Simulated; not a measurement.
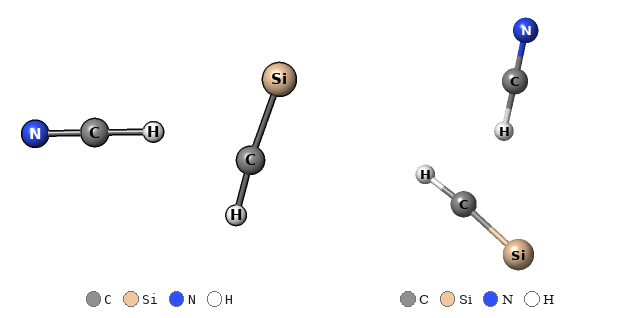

Both panels show the same species.

The species has charge −1 and is a spin singlet. The geometry was computed by an optimisation with PBE-D4/def2-SVPD. No frequency run is at hand to confirm it as a minimum.

> Give the formula.

C2H2NSi(-), 6 atoms: 2 carbon, 2 hydrogen, 1 nitrogen and 1 silicon. Judged by distances it falls into 2 fragments: CHSi, CHN.

> Which point group does it belong to?

Cs.

> How many bonds of each kind are drawn?

2 C–H, 1 C–Si, 1 C–N. Sticks follow a distance rule.

> How many sets of symmetry-equivalent atoms are there?

6: 1 C, 1 Si, 1 N, 1 C, 1 H, 1 H.

Time and hardware: the calculation behind this (6 atoms in its input) took 13 s of wall time on 2 threads of AMD EPYC 7R43. The host was shared with other jobs. The program was a development build.
